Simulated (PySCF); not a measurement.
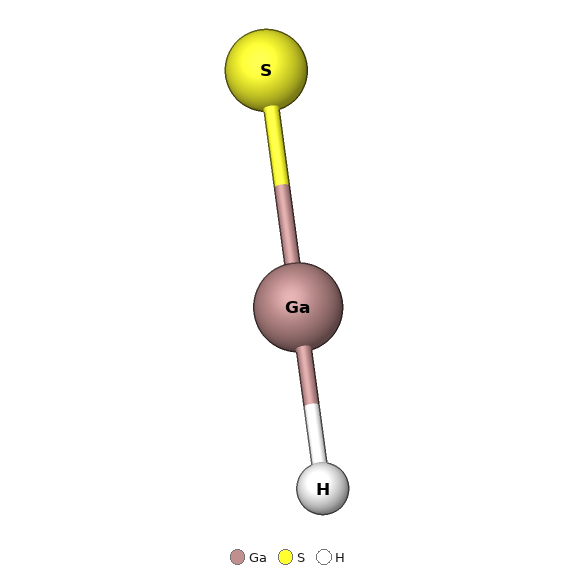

Computed geometry: PBE0-D4/def2-TZVP optimisation. No frequency run is at hand to confirm it as a minimum. Method: CCSD(T)/CBS estimate, frozen core: MP2 correlation extrapolated from def2-TZVPP and def2-QZVPP, CCSD(T) minus MP2 from the smaller set (PySCF 2.14.0).

What does the calculation give?

The species is GaHS.
- T1 diagnostic: 0.019
